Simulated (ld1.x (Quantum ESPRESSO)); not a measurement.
# Pseudopotential generation for strontium: PAW, PBE

Task: generate the file, and judge it by its errors in other configurations, its logarithmic derivatives, its ghosts and its cutoff.

The numbers are computed with ld1.x (Quantum ESPRESSO) 7.5 (PBE, scalar-relativistic, spin-unpolarised reference atom).

## Step 1: Settings

The settings as typed:

- element: strontium (Sr, Z = 38)
- type: PAW
- frozen core: [Ar] 3d10
- valence charge: 10
- reference configuration: 4s2 4p6 4d0 5s1 5p0 (charge +1)
- partial waves: 4s (bound): rcut 1.85, rcutus 2.05 bohr; 5s (bound): rcut 1.85, rcutus 2.05 bohr; 4p (bound): rcut 2.05, rcutus 2.50 bohr; 5p (bound, empty): rcut 2.05, rcutus 2.50 bohr; 4d (bound, empty): rcut 2.20, rcutus 2.60 bohr; 4d channel at 1.8 Ry: rcut 2.20, rcutus 2.60 bohr
- local potential: all-electron potential smoothed inside 1.55 bohr (lloc = -2)
- core correction: Bessel-smoothed model core inside 1.60 bohr
- augmentation charge: GAUSS, radius 1.40 bohr

The nodes and maxima of the atom's own shells, from an earlier all-electron run, set the scale for the radii.

All-electron outer shells of the reference configuration (PBE, scalar-relativistic, ld1.x):

```json
{"shell": "3p", "level (eV)": "-262.56", "outermost node (bohr)": "0.19", "outermost maximum (bohr)": "0.43"}
{"shell": "3d", "level (eV)": "-134.42", "outermost node (bohr)": "–", "outermost maximum (bohr)": "0.38"}
{"shell": "4s", "level (eV)": "-47.23", "outermost node (bohr)": "0.59", "outermost maximum (bohr)": "1.19"}
{"shell": "4p", "level (eV)": "-29.11", "outermost node (bohr)": "0.61", "outermost maximum (bohr)": "1.33"}
{"shell": "5s", "level (eV)": "-8.35", "outermost node (bohr)": "1.64", "outermost maximum (bohr)": "3.45"}
{"shell": "4d", "level (eV)": "-6.79", "outermost node (bohr)": "0.65", "outermost maximum (bohr)": "1.99"}
{"shell": "5p", "level (eV)": "-5.42", "outermost node (bohr)": "1.92", "outermost maximum (bohr)": "4.26"}
```

## Step 2: Generating the potential

Sr.in reads:

```
 &input
   title='Sr', zed=38., rel=1, dft='PBE', iswitch=3,
   config='[Kr] 4d0 5s1 5p0',
   nld=3, rlderiv=2.85, eminld=-5.0, emaxld=5.0, deld=0.02
 /
 &inputp
   pseudotype=3, lpaw=.true., tm=.true., lloc=-2, rcloc=1.55,
   nlcc=.true., new_core_ps=.true., rcore=1.60,
   which_augfun='GAUSS', rmatch_augfun=1.40,
   file_pseudopw='Sr.UPF', file_wfcaegen='ae.wfc', file_wfcncgen='nc.wfc', file_beta='beta', file_chi='chi', file_wfcusgen='us.wfc'
 /
6
4S  1  0   2.00   0.00  1.85  2.05  0.0
5S  2  0   1.00   0.00  1.85  2.05  0.0
4P  2  1   6.00   0.00  2.05  2.50  0.0
5P  3  1   0.00   0.00  2.05  2.50  0.0
4D  3  2   0.00   0.00  2.20  2.60  0.0
4D  3  2   0.00   1.80  2.20  2.60  0.0
 &test
   configts(1)='4s2 4p6 4d0 5s1 5p0'
 /
```

On the command line:

```bash
$ ld1.x < Sr.in > Sr.out
```

Output in Sr.out (without the banner and most projector matrices):

```text
     Program LD1 v.7.5
     --------------------------- All-electron run ----------------------------

     Sr
     scalar relativistic calculation

     atomic number is 38.00
     dft =PBE   lsd =0 sic =0 latt =0  beta=0.20 tr2=1.0E-14
     Exchange-correlation= PBE
                           (   1   4   3   4   0   0   0)
     mesh =1221 r(mesh) = 100.72700 a.u. xmin = -7.00 dx = 0.01250
     1 Ry =  13.60569312 eV, c = 137.03599908

     n l     nl                  e(Ry)          e(Ha)          e(eV)
     1 0     1S 1( 2.00)     -1171.8515      -585.9257    -15943.8517
     2 0     2S 1( 2.00)      -159.0841       -79.5421     -2164.4495
     2 1     2P 1( 6.00)      -141.4051       -70.7025     -1923.9138
     3 0     3S 1( 2.00)       -25.0034       -12.5017      -340.1885
     3 1     3P 1( 6.00)       -19.2979        -9.6490      -262.5617
     4 0     4S 1( 2.00)        -3.4714        -1.7357       -47.2312
     4 1     4P 1( 6.00)        -2.1398        -1.0699       -29.1136
     3 2     3D 1(10.00)        -9.8799        -4.9399      -134.4223
     4 2     4D 1( 0.00)        -0.4990        -0.2495        -6.7897
     5 0     5S 1( 1.00)        -0.6136        -0.3068        -8.3480
     5 1     5P 1( 0.00)        -0.3986        -0.1993        -5.4228

     final scf error:  4.8E-15 reached in  29 iterations

     Etot =   -6358.557701 Ry,   -3179.278851 Ha,  -86512.584789 eV

     Ekin =    6520.645575 Ry,    3260.322787 Ha,   88717.902651 eV
     Encl =  -15296.270640 Ry,   -7648.135320 Ha, -208116.364255 eV
     Eh   =    2626.620654 Ry,    1313.310327 Ha,   35736.994572 eV
     Exc  =    -209.553290 Ry,    -104.776645 Ha,   -2851.117758 eV

     normalization and overlap integrals

     s(1S/1S) =  1.000000  <r> =   0.0392  <r2> =    0.0021  r(max) =   0.0257
     s(2S/2S) =  1.000000  <r> =   0.1725  <r2> =    0.0351  r(max) =   0.1459
     s(2P/2P) =  1.000000  <r> =   0.1504  <r2> =    0.0277  r(max) =   0.1165
     s(3S/3S) =  1.000000  <r> =   0.4920  <r2> =    0.2779  r(max) =   0.4382
     s(3P/3P) =  1.000000  <r> =   0.4985  <r2> =    0.2901  r(max) =   0.4328
     s(4S/4S) =  1.000000  <r> =   1.3555  <r2> =    2.0880  r(max) =   1.1911
     s(4P/4P) =  1.000000  <r> =   1.5609  <r2> =    2.8053  r(max) =   1.3330
     s(3D/3D) =  1.000000  <r> =   0.4983  <r2> =    0.3027  r(max) =   0.3772
     s(4D/4D) =  1.000000  <r> =   2.7986  <r2> =    9.5992  r(max) =   1.9886
     s(5S/5S) =  1.000000  <r> =   3.8975  <r2> =   17.1321  r(max) =   3.4467
     s(5P/5P) =  1.000000  <r> =   4.8853  <r2> =   26.9204  r(max) =   4.2627

     ------------------------ End of All-electron run ------------------------

     --------------------- Generating PAW atomic setup --------------------

      Generating local potential from pseudized AE potential:
      Matching radius rcloc =   1.5500
      Enforcing V''(0)=0 (lloc=-2)

      Local pseudo, rcloc= 1.549 Estimated cut-off energy=    12.87 Ry

      Computing core charge for nlcc:

       r > 1.61 : true rho core
      Core charge pseudized with two Bessel functions
      Integrated core pseudo-charge :   0.92
      Wfc-us  4S rcutus= 2.039  Estimated cut-off energy=    12.88 Ry
      Wfc-us  5S rcutus= 2.039  Estimated cut-off energy=    25.65 Ry
      Wfc-us  4P rcutus= 2.490  Estimated cut-off energy=    13.67 Ry
      Wfc-us  5P rcutus= 2.490  Estimated cut-off energy=    25.52 Ry
      Wfc-us  4D rcutus= 2.618  Estimated cut-off energy=    16.51 Ry
      Wfc-us  4D rcutus= 2.618  Estimated cut-off energy=    31.02 Ry

     Required augmentation: GAUSS   radius:    1.400000
     Message from routine us2paw:
     GAUSS augmentation functions are ususally harder than BESSEL; use BESSEL instead unless you have discontinuity in local potential

     Estimated PAW energy = -259.700992 Ryd

     The PAW screened D coefficients
     4.82709     2.04938     0.00000     0.00000     0.00000     0.00000
     2.04938     0.81103     0.00000     0.00000     0.00000     0.00000
     0.00000     0.00000    -0.09379     0.58883     0.00000     0.00000
     0.00000     0.00000     0.58883     0.27492     0.00000     0.00000
     0.00000     0.00000     0.00000     0.00000    -0.03468     0.20246
     0.00000     0.00000     0.00000     0.00000     0.20246    -0.43335

     The PAW descreened D coefficients (US)
     0.18559    -0.22122     0.00000     0.00000     0.00000     0.00000
    -0.22122    -0.27299     0.00000     0.00000     0.00000     0.00000
     0.00000     0.00000     1.93230    -0.58795     0.00000     0.00000
     0.00000     0.00000    -0.58795    -1.04503     0.00000     0.00000
     0.00000     0.00000     0.00000     0.00000     0.72123    -0.48897
     0.00000     0.00000     0.00000     0.00000    -0.48897    -3.31636

     ------------------- End of pseudopotential generation -------------------

     [... the all-electron block is printed once more ...]


     Computing logarithmic derivative in   2.83966
     Computing logarithmic derivative in   2.83966
     Computing the partial wave expansion
     R is outside the sphere for l=    0 j= 0.00
     R is outside the sphere for l=    0 j= 0.00
     R is outside the sphere for l=    1 j= 0.00
     R is outside the sphere for l=    1 j= 0.00
     R is outside the sphere for l=    2 j= 0.00
     R is outside the sphere for l=    2 j= 0.00

     ---------------------- Testing the pseudopotential ----------------------

     Sr
     scalar relativistic calculation

     atomic number is 38.00   valence charge is 10.00
     dft = SLA  PW   PBX  PBC   lsd =0 sic =0 latt =0  beta=0.20 tr2=1.0E-14
     mesh =1221 r(mesh) = 100.72700 xmin = -7.00 dx = 0.01250

     n l     nl             e AE (Ry)        e PS (Ry)    De AE-PS (Ry)
     1 0     4S   1( 2.00)       -3.47143       -3.47138       -0.00005
     2 1     4P   1( 6.00)       -2.13981       -2.13976       -0.00005
     3 2     4D   1( 0.00)       -0.49904       -0.49902       -0.00002
     2 0     5S   1( 1.00)       -0.61357       -0.61356       -0.00001
     3 1     5P   1( 0.00)       -0.39857       -0.39856       -0.00000

     eps = 4.2E-16  iter =  6

     Etot =   -6358.557701 Ry,   -3179.278851 Ha,  -86512.584789 eV
     Etotps =  -259.700987 Ry,    -129.850494 Ha,   -3533.411936 eV

     Ekin =      92.978152 Ry,      46.489076 Ha,    1265.032201 eV
     Encl =    -186.258352 Ry,     -93.129176 Ha,   -2534.173981 eV
     Ehrt =      43.132617 Ry,      21.566309 Ha,     586.849151 eV
     Ecxc =    -209.553404 Ry,    -104.776702 Ha,   -2851.119307 eV
     (Ecc =      -0.808998 Ry,      -0.404499 Ha,     -11.006975 eV)

     ---------------------- End of pseudopotential test ----------------------
```

Run time: 2.4 s. Hardware: 1 thread of Neoverse-V1, shared host. (Generation and the later configuration tests together.)

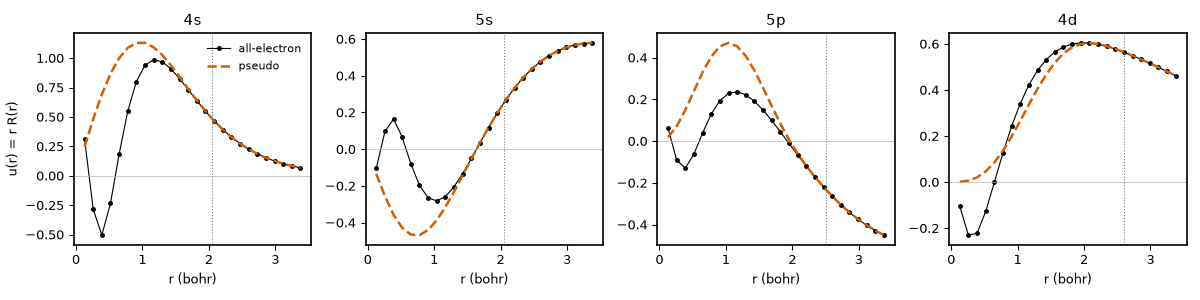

Bound waves of the atom and their pseudo partners (4s, 5s, 5p, 4d), with the matching radii dotted. The curves join 26 sampled radii, too few to resolve the innermost nodes.

[end of part 1 of 2]
